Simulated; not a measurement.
**Run report: InH3Cl2O, nudged elastic band**

System: InH3Cl2O.
Method: RKS PBE-D4/def2-SVP.

It belongs to a series of runs on one base structure; here: band between the two ends.

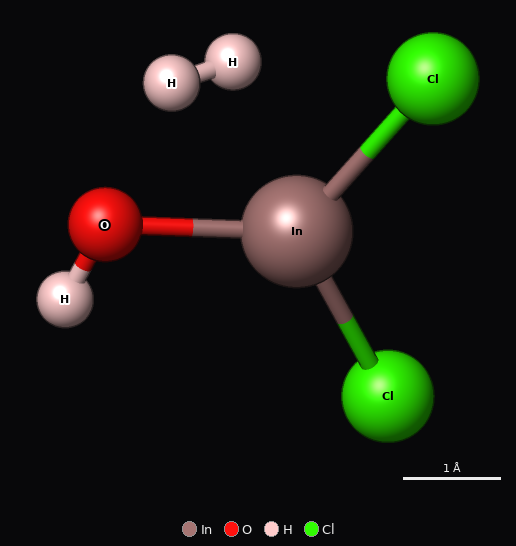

*The input geometry (ball-and-stick view, seen at a tilt). Sticks mark near contacts.*

The input
```yaml
crystal:
  periodic: [false, false, false]
  atoms:
    - { symbol: In, position_ang: [-0.002599, -0.224655, 0.126212] }
    - { symbol: O, position_ang: [0.023485, -0.497266, 2.120923] }
    - { symbol: H, position_ang: [-0.901044, -0.501802, 2.442835] }
    - { symbol: Cl, position_ang: [2.000053, -0.322687, -1.085346] }
    - { symbol: Cl, position_ang: [-2.029087, 0.100542, -1.03196] }
    - { symbol: H, position_ang: [0.423339, 2.486173, 0.840663] }
    - { symbol: H, position_ang: [0.352552, 2.043495, 1.470474] }
basis:
  gaussian: { orbitals: def2-SVP }
hamiltonian:
  xc: pbe
  dispersion: d4
neb:
  order_check: false
  images: 5
  f_tol: 0.03
  max_iterations: 60
  final_atoms:
    - { symbol: In, position_ang: [0.3150737, 0.82479568, -0.20548411] }
    - { symbol: O, position_ang: [0.02069496, 0.07554341, 2.02396583] }
    - { symbol: H, position_ang: [-0.86801931, -0.3006709, 1.79645229] }
    - { symbol: Cl, position_ang: [1.94471324, -0.69354446, -0.99631329] }
    - { symbol: Cl, position_ang: [-1.9064973, -0.13496278, -0.33204096] }
    - { symbol: H, position_ang: [0.52342473, 2.52868776, -0.07539247] }
    - { symbol: H, position_ang: [-0.16269101, 0.78395129, 2.6726137] }
  initial_path:
    images:
      - { positions_ang: [[-0.002599, -0.224655, 0.126212], [0.023485, -0.497266, 2.120923], [-0.901044, -0.501802, 2.442835], [2.000053, -0.322687, -1.085346], [-2.029087, 0.100542, -1.03196], [0.423339, 2.486173, 0.840663], [0.352552, 2.043495, 1.470474]] }
      - { positions_ang: [[-0.00420528, -0.1462394, 0.08189534], [0.01377471, -0.34003512, 2.19160929], [-0.90708878, -0.4338378, 2.51742486], [2.03483516, -0.21631031, -1.13313138], [-2.0597523, 0.08784506, -1.09613389], [0.43704121, 2.29319734, 0.78544183], [0.35209428, 1.83918023, 1.53669495]] }
      - { positions_ang: [[-0.00581157, -0.0678238, 0.03757868], [0.00406443, -0.18280424, 2.26229558], [-0.91313355, -0.3658736, 2.59201473], [2.06961731, -0.10993362, -1.18091676], [-2.09041759, 0.07514812, -1.16030778], [0.45074342, 2.10022168, 0.73022065], [0.35163656, 1.63486546, 1.6029159]] }
      - { positions_ang: [[-0.00741785, 0.01059179, -0.00673797], [-0.00564586, -0.02557336, 2.33298187], [-0.91917833, -0.2979094, 2.66660459], [2.10439947, -0.00355692, -1.22870214], [-2.12108289, 0.06245118, -1.22448167], [0.46444563, 1.90724602, 0.67499948], [0.35117884, 1.43055069, 1.66913686]] }
      - { positions_ang: [[0.10007933, 0.28199309, -0.07298669], [0.00313442, 0.00813223, 2.22997652], [-0.90212533, -0.2988299, 2.37655382], [2.05117072, -0.23355277, -1.15123919], [-2.04955436, -0.00335347, -0.92700143], [0.48410533, 2.11439327, 0.42486883], [0.17988889, 1.21501756, 2.00362914]] }
      - { positions_ang: [[0.20757651, 0.55339438, -0.1392354], [0.01191469, 0.04183782, 2.12697118], [-0.88507232, -0.2997504, 2.08650306], [1.99794198, -0.46354862, -1.07377624], [-1.97802583, -0.06915812, -0.6295212], [0.50376503, 2.32154051, 0.17473818], [0.00859894, 0.99948442, 2.33812142]] }
      - { positions_ang: [[0.3150737, 0.82479568, -0.20548411], [0.02069496, 0.07554341, 2.02396583], [-0.86801931, -0.3006709, 1.79645229], [1.94471324, -0.69354446, -0.99631329], [-1.9064973, -0.13496278, -0.33204096], [0.52342473, 2.52868776, -0.07539247], [-0.16269101, 0.78395129, 2.6726137]] }
```

Command:
```bash
dft run input.yaml --threads 2 --pin off --max-ram 3072MiB --backend cpu --events-out ev --progress --plain --runs-dir out
```

The program's output
```
Engine: dft, aarch64-unknown-linux-gnu
Functional definition: PBE
  parameter kappa = 0.804
  parameter beta = 0.06672455060314922
  exchange = pbe_x(kappa = kappa, mu = beta*pi^2/3)
  correlation = pbe_c(beta = beta)
1023 factors; their error is unknown
mean field evaluation 1: about -32287.2730 eV, gradient 6.3e1 eV
mean field evaluation 2: about -32163.5525 eV, gradient 1.8e2 eV
mean field evaluation 4: about -32293.8168 eV, gradient 2.2e1 eV
mean field evaluation 8: about -32295.2038 eV, gradient 2.5e-1 eV
mean field evaluation 16: about -32295.1639 eV, gradient 9.2e-4 eV
mean field -32295.16385777 eV, -1186.8253813248 hartree, gradient 3.1e-5 eV, S^2 0.000000; 0 other end points of the search recorded, 0 dependent functions left out
the calculation of the forces begins
reference -32295.16390582 eV, -1186.8253830906 hartree; 33, 33 occupied and 58, 58 virtual orbitals, 1023 factors
1023 factors; their error is unknown
mean field evaluation 32: about -32296.0447 eV, gradient 1.4e-3 eV
mean field -32296.04470241 eV, -1186.8577517681 hartree, gradient 5.4e-5 eV, S^2 0.000000; 0 other end points of the search recorded, 0 dependent functions left out
[... from here on the field's lines of each further geometry are left out, up to the last ...]
NEB iter   1: max|band force component| = 3.073e0 eV/Å  barrier→ = 1.3647 eV  barrier← = 2.2528 eV  Δτ_max = 0.2000 Å  (193 SCF iters)
NEB iter   2: max|band force component| = 3.003e0 eV/Å  barrier→ = 0.7908 eV  barrier← = 1.6788 eV  Δτ_max = 0.2000 Å  (159 SCF iters)
NEB iter   3: max|band force component| = 8.771e0 eV/Å  barrier→ = 0.4359 eV  barrier← = 1.3240 eV  Δτ_max = 0.0995 Å  (154 SCF iters)
NEB iter   4: max|band force component| = 1.048e0 eV/Å  barrier→ = 0.4435 eV  barrier← = 1.3315 eV  Δτ_max = 0.1619 Å  (137 SCF iters)
NEB iter   5: max|band force component| = 3.577e0 eV/Å  barrier→ = 0.5539 eV  barrier← = 1.4420 eV  Δτ_max = 0.0819 Å  (149 SCF iters)
NEB iter   6: max|band force component| = 3.751e-1 eV/Å  barrier→ = 0.5272 eV  barrier← = 1.4153 eV  CI = image 2  Δτ_max = 0.1237 Å  (138 SCF iters)
NEB iter   7: max|band force component| = 7.163e-1 eV/Å  barrier→ = 0.5417 eV  barrier← = 1.4298 eV  CI = image 2  Δτ_max = 0.0605 Å  (142 SCF iters)
NEB iter   8: max|band force component| = 2.448e-1 eV/Å  barrier→ = 0.5437 eV  barrier← = 1.4317 eV  CI = image 2  Δτ_max = 0.0312 Å  (137 SCF iters)
NEB iter   9: max|band force component| = 9.270e-2 eV/Å  barrier→ = 0.5406 eV  barrier← = 1.4287 eV  CI = image 2  Δτ_max = 0.0174 Å  (138 SCF iters)
NEB iter  10: max|band force component| = 4.018e-2 eV/Å  barrier→ = 0.5393 eV  barrier← = 1.4274 eV  CI = image 2  Δτ_max = 0.0148 Å  (142 SCF iters)
NEB iter  11: max|band force component| = 3.148e-2 eV/Å  barrier→ = 0.5387 eV  barrier← = 1.4268 eV  CI = image 2  Δτ_max = 0.0096 Å  (135 SCF iters)
NEB iter  12: max|band force component| = 3.120e-2 eV/Å  barrier→ = 0.5385 eV  barrier← = 1.4266 eV  CI = image 2  Δτ_max = 0.0085 Å  (125 SCF iters)
the calculation of the forces begins
reference -32295.98735754 eV, -1186.8556443831 hartree; 33, 33 occupied and 58, 58 virtual orbitals, 1023 factors
1023 factors; their error is unknown
mean field evaluation 640: about -32293.4786 eV, gradient 2.0e1 eV
mean field -32294.62438288 eV, -1186.8055559883 hartree, gradient 1.1e-5 eV, S^2 0.000000; 1 other end points of the search recorded, 0 dependent functions left out
the calculation of the forces begins
reference -32294.62443167 eV, -1186.8055577814 hartree; 33, 33 occupied and 58, 58 virtual orbitals, 1023 factors
NEB iter  13: max|band force component| = 1.157e-2 eV/Å  barrier→ = 0.5385 eV  barrier← = 1.4266 eV  CI = image 2  Δτ_max = 0.0000 Å  (272 SCF iters)
```

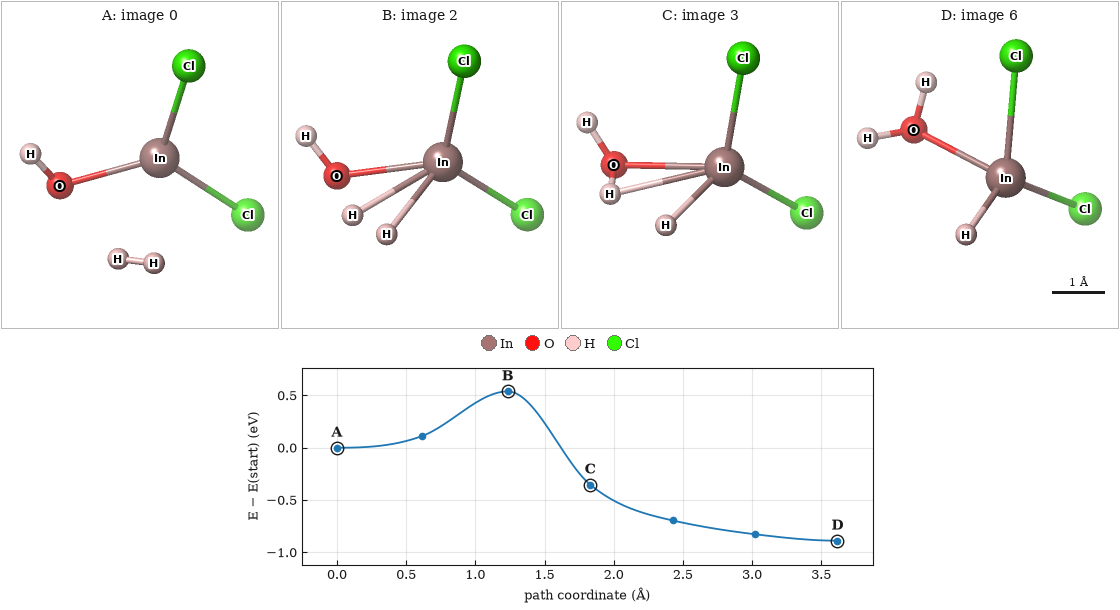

*Images of the last band (counted from 0; ball-and-stick, seen at a tilt) above the energy along the path; the line is a cubic interpolation that uses the forces.*

The highest image is number 2, 0.538 eV above the start and 1.427 eV above the end (the climbing image); the end lies 0.888 eV below the start. The path is 3.62 Å long. The band converged in 13 iterations.

```
Total energy: -32294.78142915 eV, -1186.8113273321 hartree
Atom 0 at     0.082990     0.224666    -0.067878 Å, force     0.001199    -0.000305     0.000749 eV/Å
Atom 1 at     0.086031     0.044462     2.066605 Å, force    -0.002225    -0.000596     0.000179 eV/Å
Atom 2 at    -0.747390    -0.262648     2.480889 Å, force    -0.000163    -0.002867     0.001771 eV/Å
Atom 3 at     2.058233    -0.384733    -1.177175 Å, force    -0.000045    -0.000365    -0.000084 eV/Å
Atom 4 at    -2.040497     0.063768    -1.069159 Å, force     0.000039     0.001022    -0.000551 eV/Å
Atom 5 at     0.279361     2.025524     0.975696 Å, force    -0.003234     0.000547    -0.001583 eV/Å
Atom 6 at     0.147971     1.372761     1.674823 Å, force     0.004429     0.002564    -0.000481 eV/Å
Dipole moment:    -0.233857     0.067226     0.385912 e Å
this run last wrote the band of iteration 13 to [file]
```

The last band as extended XYZ (Å, eV, eV/Å)
```
7
Properties=species:S:1:pos:R:3:forces:R:3 image=0 energy=-32295.31986
In   -0.0026   -0.2247    0.1262    0.0044   0.0056   0.0087
O     0.0235   -0.4973    2.1209    0.0044   0.0004  -0.0156
H    -0.9010   -0.5018    2.4428   -0.0061  -0.0008   0.0049
Cl    2.0001   -0.3227   -1.0853    0.0000  -0.0021   0.0019
Cl   -2.0291    0.1005   -1.0320   -0.0028  -0.0018   0.0001
H     0.4233    2.4862    0.8407   -0.0016  -0.0054   0.0058
H     0.3526    2.0435    1.4705    0.0018   0.0040  -0.0058
7
Properties=species:S:1:pos:R:3:forces:R:3 image=1 energy=-32295.20693
In    0.0305   -0.0830    0.0512   -0.0451  -0.2538   0.1002
O     0.0910   -0.2165    2.0789    0.0115  -0.2376   0.0050
H    -0.8145   -0.2995    2.4396   -0.0472  -0.0594  -0.0420
Cl    2.0216   -0.3796   -1.1490   -0.0251   0.0473   0.0101
Cl   -2.0286    0.0917   -1.0775    0.0106   0.0237  -0.0083
H     0.3200    2.2568    0.9876    0.0187   0.1956   0.0295
H     0.2466    1.7140    1.5530    0.0766   0.2843  -0.0947
7
Properties=species:S:1:pos:R:3:forces:R:3 image=2 energy=-32294.78138
In    0.0830    0.2247   -0.0679    0.0012  -0.0003   0.0007
O     0.0860    0.0445    2.0666   -0.0022  -0.0006   0.0002
H    -0.7474   -0.2626    2.4809   -0.0002  -0.0029   0.0018
Cl    2.0582   -0.3847   -1.1772    0.0000  -0.0004  -0.0001
Cl   -2.0405    0.0638   -1.0692    0.0000   0.0010  -0.0006
H     0.2794    2.0255    0.9757   -0.0032   0.0005  -0.0016
H     0.1480    1.3728    1.6748    0.0044   0.0026  -0.0005
7
Properties=species:S:1:pos:R:3:forces:R:3 image=3 energy=-32295.67225
In    0.1263    0.5128   -0.1970    0.0987   0.5824  -0.2662
O     0.1108    0.0740    2.1020    0.0243   0.0876   0.0885
H    -0.7408   -0.2252    2.4822   -0.0119   0.1343   0.0171
Cl    2.0555   -0.3975   -1.1981   -0.0278  -0.1240  -0.0153
Cl   -2.0218   -0.0025   -1.0506    0.0313  -0.1260   0.0405
H     0.2633    2.0452    0.7491    0.0089   0.0448  -0.5127
H     0.0735    1.0769    1.9962   -0.1234  -0.5991   0.6482
7
Properties=species:S:1:pos:R:3:forces:R:3 image=4 energy=-32296.01467
In    0.1687    0.6672   -0.2511    0.0235   0.0952  -0.0294
O     0.0674    0.0721    2.0696   -0.0147  -0.0196  -0.0243
H    -0.7929   -0.2817    2.3736   -0.0204  -0.0536  -0.0623
Cl    1.9965   -0.5408   -1.1441   -0.0325  -0.0429   0.0143
Cl   -1.9742   -0.0971   -0.9440    0.0230  -0.0454   0.0571
H     0.3426    2.2506    0.4393    0.0323   0.1123  -0.1505
H     0.0587    1.0134    2.3405   -0.0113  -0.0460   0.1950
7
Properties=species:S:1:pos:R:3:forces:R:3 image=5 energy=-32296.14650
In    0.2368    0.7532   -0.2425    0.0161   0.0279   0.0026
O     0.0368    0.0889    2.0361   -0.0025  -0.0009  -0.0118
H    -0.8582   -0.3073    2.1022   -0.0132  -0.0176  -0.0756
Cl    1.9625   -0.6403   -1.0691   -0.0083  -0.0110   0.0139
Cl   -1.9403   -0.1417   -0.6674    0.0097  -0.0136   0.0768
H     0.4439    2.4168    0.1664    0.0205   0.0492  -0.0682
H    -0.0148    0.9143    2.5580   -0.0223  -0.0340   0.0623
7
Properties=species:S:1:pos:R:3:forces:R:3 image=6 energy=-32296.20794
In    0.3151    0.8248   -0.2055   -0.0092   0.0013  -0.0002
O     0.0207    0.0755    2.0240    0.0083  -0.0011  -0.0048
H    -0.8680   -0.3007    1.7965   -0.0031   0.0067   0.0065
Cl    1.9447   -0.6935   -0.9963    0.0037  -0.0041  -0.0021
Cl   -1.9065   -0.1350   -0.3320    0.0098   0.0040   0.0024
H     0.5234    2.5287   -0.0754   -0.0020  -0.0014   0.0003
H    -0.1627    0.7840    2.6726   -0.0076  -0.0054  -0.0021
```

Key numbers

```tsv
quantity	value
outcome	converged
highest image above the start	0.538 eV
highest image above the end	1.427 eV
hardware	2 threads of Arm Neoverse V1, 24 GiB of memory available, shared host
wall time	1.7 min (CPU time 3.3 min)
peak memory	0.14 GiB
```

Remarks

Whether the highest image is a saddle point, and of what order, was not checked.
